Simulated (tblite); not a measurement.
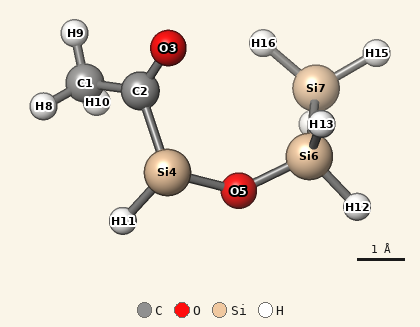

The input geometry (ball-and-stick view, seen at a tilt; atoms are numbered from 1 in the order of the input). Bond lengths as drawn: C–C 1.51 Å, C–H 1.09 to 1.11 Å, C–O 1.21 Å, C–Si 1.88 Å, H–Si 1.47 to 1.50 Å, O–Si 1.66 to 1.67 Å and Si–Si 2.32 Å.

# Geometry relaxation of C$_{2}$H$_{9}$O$_{2}$Si$_{3}$ (part 1 of 2)

System: C$_{2}$H$_{9}$O$_{2}$Si$_{3}$, multiplicity 2.
Method: GFN2-xTB geometry optimisation, gas phase (tblite 0.8.0).

It belongs to a series of runs on one base structure; here: H removed from Si.

Input file:
```
{"job": {"kind": "relax", "xc": "GFN2-xTB", "basis": "xTB"}, "charge": 0, "multiplicity": 2}
C      2.611400     0.527400     0.866800
C      1.784900    -0.062100    -0.250200
O      1.632600     0.452500    -1.332300
Si     0.939800    -1.714100     0.043000
O     -0.724400    -1.674100     0.042100
Si    -1.938600    -0.952600    -0.855500
Si    -2.274300     1.249400    -0.214000
H      3.418100    -0.143200     1.156200
H      3.050200     1.467300     0.526100
H      1.961500     0.740000     1.735300
H      1.381900    -2.340900     1.327600
H     -3.185700    -1.735200    -0.645700
H     -1.592700    -1.049900    -2.284500
H     -2.805900     1.294700     1.176300
H     -3.259800     1.929300    -1.102400
H     -1.006700     2.020500    -0.200000
```

The first line tells a small driver script what to run in tblite; the rest is the geometry in Å.

Hardware: 1 CPU thread, shared host.

Launch command:
```bash
OMP_NUM_THREADS=1 python <driver script> task.json out
```

Log:
```
step      E/eV     max force
  0    -603.97649    1.415
  1    -604.03976    1.067
  2    -604.09459    0.639
  3    -604.12175    0.591
  4    -604.15960    0.475
  5    -604.17873    0.396
  6    -604.20609    0.395
  7    -604.22910    0.513
  8    -604.25121    0.517
  9    -604.26821    0.353
 10    -604.27984    0.235
 11    -604.28757    0.222
 12    -604.29717    0.247
 13    -604.30801    0.273
 14    -604.31855    0.264
 15    -604.32595    0.176
 16    -604.33097    0.164
 17    -604.33578    0.190
 18    -604.34196    0.265
 19    -604.35153    0.329
 20    -604.36547    0.391
 21    -604.38256    0.443
 22    -604.39945    0.365
 23    -604.40983    0.224
 24    -604.41488    0.172
 25    -604.41974    0.178
 26    -604.42409    0.200
 27    -604.42584    0.159
 28    -604.42834    0.116
 29    -604.42971    0.107
 30    -604.43178    0.112
 31    -604.43353    0.108
 32    -604.43556    0.104
 33    -604.43712    0.089
 34    -604.43867    0.108
 35    -604.44042    0.095
 36    -604.44239    0.103
 37    -604.44441    0.118
 38    -604.44658    0.124
 39    -604.44870    0.125
 40    -604.45048    0.101
 41    -604.45170    0.067
 42    -604.45244    0.058
 43    -604.45303    0.057
 44    -604.45361    0.055
 45    -604.45417    0.059
 46    -604.45484    0.071
 47    -604.45572    0.084
 48    -604.45673    0.082
 49    -604.45764    0.064
 50    -604.45839    0.070
 51    -604.45910    0.070
 52    -604.45995    0.073
 53    -604.46113    0.082
 54    -604.46250    0.080
 55    -604.46383    0.090
 56    -604.46513    0.100
 57    -604.46640    0.088
 58    -604.46773    0.087
 59    -604.46923    0.100
 60    -604.47084    0.108
 61    -604.47251    0.120
 62    -604.47441    0.117
 63    -604.47655    0.117
 64    -604.47861    0.110
 65    -604.48042    0.100
 66    -604.48168    0.088
 67    -604.48247    0.070
 68    -604.48355    0.069
 69    -604.48488    0.109
 70    -604.48612    0.103
 71    -604.48687    0.059
 72    -604.48712    0.049
 73    -604.48745    0.053
 74    -604.48775    0.047
 75    -604.48893    0.045
 76    -604.48926    0.043
 77    -604.48955    0.041
 78    -604.48966    0.027
 79    -604.48981    0.026
 80    -604.48996    0.031
 81    -604.49010    0.029
 82    -604.49023    0.024
 83    -604.49036    0.026
 84    -604.49048    0.027
 85    -604.49060    0.023
 86    -604.49071    0.021
 87    -604.49081    0.024
 88    -604.49090    0.024
 89    -604.49096    0.018
 90    -604.49101    0.015
 91    -604.49105    0.015
 92    -604.49111    0.020
 93    -604.49119    0.022
 94    -604.49125    0.015
 95    -604.49129    0.013
 96    -604.49131    0.012
 97    -604.49134    0.013
 98    -604.49139    0.017
 99    -604.49147    0.024
100    -604.49162    0.033
101    -604.49186    0.038
102    -604.49218    0.042
103    -604.49245    0.035
104    -604.49263    0.038
105    -604.49279    0.040
106    -604.49307    0.044
107    -604.49363    0.078
108    -604.49458    0.104
109    -604.49575    0.111
110    -604.49699    0.115
111    -604.49662    0.122
112    -604.49852    0.106
113    -604.49904    0.051
114    -604.49963    0.045
115    -604.49204    0.440
116    -604.50072    0.061
117    -604.50142    0.049
118    -604.49079    0.436
119    -604.50223    0.051
120    -604.50289    0.057
121    -604.49387    0.392
122    -604.50398    0.047
123    -604.50478    0.046
124    -604.49304    0.470
125    -604.50589    0.043
126    -604.50665    0.041
127    -604.50214    0.342
128    -604.50798    0.034
129    -604.50863    0.038
130    -604.50900    0.151
131    -604.50988    0.050
132    -604.51024    0.041
133    -604.51136    0.059
134    -604.51166    0.062
135    -604.51224    0.064
136    -604.51305    0.102
137    -604.51405    0.089
138    -604.51516    0.120
139    -604.51638    0.073
140    -604.51732    0.091
141    -604.51845    0.097
142    -604.52201    0.122
143    -604.52475    0.124
144    -604.52796    0.090
145    -604.53051    0.107
146    -604.53214    0.117
147    -604.53460    0.097
148    -604.53653    0.091
149    -604.53830    0.119
150    -604.53940    0.092
151    -604.54151    0.093
152    -604.54491    0.117
153    -604.54774    0.152
154    -604.55160    0.152
155    -604.55535    0.163
156    -604.55714    0.197
157    -604.56022    0.122
158    -604.56178    0.075
159    -604.56204    0.149
160    -604.56328    0.082
161    -604.56385    0.050
162    -604.56468    0.051
163    -604.56539    0.071
164    -604.56596    0.061
165    -604.56656    0.054
166    -604.56704    0.050
167    -604.56741    0.042
168    -604.56766    0.030
169    -604.56782    0.022
170    -604.56794    0.022
171    -604.56806    0.027
172    -604.56818    0.027
173    -604.56830    0.019
174    -604.56844    0.021
175    -604.56858    0.025
176    -604.56870    0.022
177    -604.56877    0.020
178    -604.56882    0.023
179    -604.56888    0.018
180    -604.56894    0.021
181    -604.56898    0.017
182    -604.56902    0.013
183    -604.56905    0.013
184    -604.56909    0.015
185    -604.56913    0.017
186    -604.56917    0.015
187    -604.56919    0.014
188    -604.56922    0.013
189    -604.56926    0.016
190    -604.56931    0.020
191    -604.56937    0.024
192    -604.56944    0.025
193    -604.56952    0.026
194    -604.56964    0.037
195    -604.56981    0.045
196    -604.57005    0.044
197    -604.57031    0.037
198    -604.57056    0.031
199    -604.57079    0.031
200    -604.57099    0.029
201    -604.57118    0.036
202    -604.57135    0.036
203    -604.57150    0.025
204    -604.57163    0.027
205    -604.57173    0.023
206    -604.57180    0.031
207    -604.57185    0.021
208    -604.57189    0.022
209    -604.57194    0.024
210    -604.57198    0.018
211    -604.57201    0.013
212    -604.57204    0.013
213    -604.57205    0.012
214    -604.57207    0.010
215    -604.57208    0.012
216    -604.57209    0.007
```

Trajectory as extended XYZ (Å, eV, eV/Å), 14 of the 217 frames kept, from step=0 to step=216:
```
16
Properties=species:S:1:pos:R:3:forces:R:3 step=0 energy=-603.97649
C     2.6114    0.5274    0.8668    0.0080   0.3730  -0.0390
C     1.7849   -0.0621   -0.2502   -0.3480  -0.5700   0.6470
O     1.6326    0.4525   -1.3323    0.0830   1.0220  -0.8210
Si    0.9398   -1.7141    0.0430   -0.7120  -0.5990   1.0660
O    -0.7244   -1.6741    0.0421    0.6750   0.2590  -0.6320
Si   -1.9386   -0.9526   -0.8555   -0.1380   0.1110   0.0670
Si   -2.2743    1.2494   -0.2140    0.1240  -0.0210   0.1410
H     3.4181   -0.1432    1.1562   -0.1820  -0.0770   0.0760
H     3.0502    1.4673    0.5261   -0.0140  -0.0300   0.0390
H     1.9615    0.7400    1.7353    0.3280  -0.2580  -0.3980
H     1.3819   -2.3409    1.3276   -0.4770   0.1520  -0.4000
H    -3.1857   -1.7352   -0.6457    0.5070  -0.1040   0.0820
H    -1.5927   -1.0499   -2.2845    0.0710  -0.1580   0.1840
H    -2.8059    1.2947    1.1763    0.0760   0.1240  -0.2970
H    -3.2598    1.9293   -1.1024    0.3240  -0.1760   0.2930
H    -1.0067    2.0205   -0.2000   -0.3260  -0.0470  -0.0080
16
Properties=species:S:1:pos:R:3:forces:R:3 step=17 energy=-604.33578
C     2.6536    0.5413    0.8287   -0.0260  -0.0880  -0.0560
C     1.7026    0.0089   -0.2189   -0.0820  -0.1000  -0.0120
O     1.4548    0.5911   -1.2699   -0.0140   0.0440   0.1840
Si    0.9189   -1.6601    0.1575    0.0110   0.1110   0.1230
O    -0.6513   -1.6917   -0.1917    0.0740   0.0650  -0.1140
Si   -1.9184   -0.9422   -0.9337    0.0420  -0.0690   0.0140
Si   -2.2161    1.2224   -0.1945    0.0060   0.0530   0.0010
H     3.3929   -0.2147    1.0781    0.0330   0.0070   0.0270
H     3.1458    1.4558    0.5119    0.0050   0.0040  -0.1220
H     2.0626    0.7494    1.7190    0.0620   0.0240   0.0790
H     0.9894   -2.3349    1.4454    0.0470   0.0690  -0.0060
H    -2.9341   -1.9171   -0.5399   -0.1760  -0.0200  -0.0200
H    -1.6336   -1.1040   -2.3595   -0.0330   0.0350  -0.0560
H    -2.7590    1.3427    1.1681   -0.0240  -0.0960   0.0290
H    -3.1966    1.8984   -1.0531    0.0060  -0.0170  -0.0190
H    -1.0190    2.0636   -0.1588    0.0690  -0.0230  -0.0520
16
Properties=species:S:1:pos:R:3:forces:R:3 step=33 energy=-604.43712
C     2.7555    0.5413    0.8316    0.0350   0.0130  -0.0380
C     1.6193    0.0695   -0.0420   -0.0610   0.0580   0.0160
O     1.2000    0.7426   -0.9842    0.0090   0.0200   0.0010
Si    0.8306   -1.5848    0.2737   -0.0310  -0.0140   0.0070
O    -0.6099   -1.7374   -0.4159    0.0330   0.0760   0.0320
Si   -1.9425   -0.9763   -1.0382   -0.0110  -0.0770   0.0140
Si   -2.1649    1.1635   -0.2190   -0.0030  -0.0140  -0.0430
H     3.4765   -0.2497    1.0125   -0.0190  -0.0610   0.0240
H     3.2493    1.3857    0.3601    0.0500   0.0670  -0.0260
H     2.3510    0.8695    1.7892    0.0110  -0.0430  -0.0130
H     0.8010   -2.1952    1.5893   -0.0130  -0.0380   0.0020
H    -2.9564   -1.9411   -0.5899   -0.0390   0.0000  -0.0290
H    -1.8025   -1.1065   -2.4909    0.0560  -0.0250   0.0200
H    -2.7022    1.1769    1.1538    0.0200  -0.0030   0.0000
H    -3.1542    1.8676   -1.0413   -0.0490   0.0270  -0.0010
H    -0.9582    1.9831   -0.2003    0.0130   0.0140   0.0330
16
Properties=species:S:1:pos:R:3:forces:R:3 step=50 energy=-604.45839
C     2.8097    0.5316    0.8131   -0.0150   0.0050   0.0020
C     1.5974    0.1324    0.0024    0.0320  -0.0130  -0.0370
O     1.1620    0.8324   -0.9173    0.0060  -0.0010   0.0430
Si    0.7785   -1.4995    0.3380   -0.0160  -0.0070   0.0010
O    -0.6811   -1.6797   -0.2979    0.0240   0.0090   0.0210
Si   -1.9715   -0.9788   -1.0643    0.0030  -0.0330   0.0120
Si   -2.2108    1.1643   -0.2534    0.0090  -0.0330  -0.0130
H     3.4806   -0.3101    0.9636   -0.0230   0.0030  -0.0040
H     3.3391    1.3479    0.3268   -0.0080  -0.0180  -0.0380
H     2.4689    0.8780    1.7884    0.0300  -0.0090   0.0260
H     0.8247   -2.2495    1.5755    0.0040  -0.0070   0.0150
H    -3.0173   -1.9418   -0.6860    0.0160   0.0060  -0.0110
H    -1.6805   -1.1863   -2.4833    0.0060   0.0300  -0.0330
H    -2.6939    1.1016    1.1408   -0.0230   0.0590  -0.0290
H    -3.2197    1.8972   -1.0298   -0.0140  -0.0220   0.0380
H    -0.9937    1.9693   -0.2282   -0.0310   0.0290   0.0050
16
Properties=species:S:1:pos:R:3:forces:R:3 step=66 energy=-604.48168
C     2.9075    0.4657    0.7740    0.0080  -0.0200  -0.0060
C     1.5903    0.1415    0.1052    0.0140   0.0300   0.0050
O     1.0829    0.8962   -0.7351   -0.0460  -0.0080  -0.0040
Si    0.7411   -1.4635    0.4636    0.0330   0.0210   0.0000
O    -0.7296   -1.6260   -0.1478    0.0170   0.0240   0.0210
Si   -1.9363   -0.9437   -1.0603   -0.0110  -0.0320  -0.0250
Si   -2.3463    1.1934   -0.2894    0.0000  -0.0550   0.0270
H     3.5109   -0.4304    0.8842    0.0390  -0.0010   0.0290
H     3.4466    1.2092    0.1896   -0.0230  -0.0190   0.0160
H     2.7188    0.8783    1.7660   -0.0060  -0.0140  -0.0410
H     0.8810   -2.3222    1.6195   -0.0390   0.0020  -0.0270
H    -2.9428   -2.0021   -0.8699    0.0010   0.0870   0.0150
H    -1.4698   -1.0611   -2.4465    0.0150   0.0120   0.0200
H    -2.8100    1.1760    1.1111    0.0060  -0.0090   0.0070
H    -3.4524    1.8010   -1.0453    0.0360  -0.0270  -0.0160
H    -1.1997    2.0967   -0.3302   -0.0440   0.0100  -0.0200
16
Properties=species:S:1:pos:R:3:forces:R:3 step=83 energy=-604.49036
C     2.9595    0.4267    0.7443   -0.0100   0.0070  -0.0010
C     1.5968    0.1393    0.1560   -0.0160  -0.0020   0.0060
O     1.0407    0.9227   -0.6285   -0.0110  -0.0080  -0.0050
Si    0.7323   -1.4524    0.5249    0.0040   0.0100  -0.0040
O    -0.7484   -1.5911   -0.0684    0.0170  -0.0010   0.0060
Si   -1.8912   -0.9085   -1.0573   -0.0040   0.0130   0.0110
Si   -2.4129    1.2013   -0.2986    0.0000  -0.0170  -0.0040
H     3.5380   -0.4859    0.8568    0.0110   0.0110   0.0060
H     3.4924    1.1353    0.1140    0.0020  -0.0180  -0.0190
H     2.8361    0.8808    1.7272   -0.0110  -0.0080   0.0160
H     0.8691   -2.3832    1.6203    0.0050  -0.0080   0.0020
H    -2.9197   -1.9521   -0.9385    0.0100   0.0080  -0.0040
H    -1.3233   -1.0012   -2.4046   -0.0010  -0.0100  -0.0110
H    -2.8645    1.1884    1.1050    0.0150  -0.0020   0.0020
H    -3.5627    1.6937   -1.0712   -0.0060   0.0140  -0.0050
H    -1.3497    2.1953   -0.3927   -0.0060   0.0110   0.0030
```

The GFN2-xTB geometry optimisation behind this (16 atoms in its input) took 1.9 s on one thread of Arm Neoverse V1, with a peak memory of 0.17 GiB. The machine was shared with other jobs, which can slow a run.
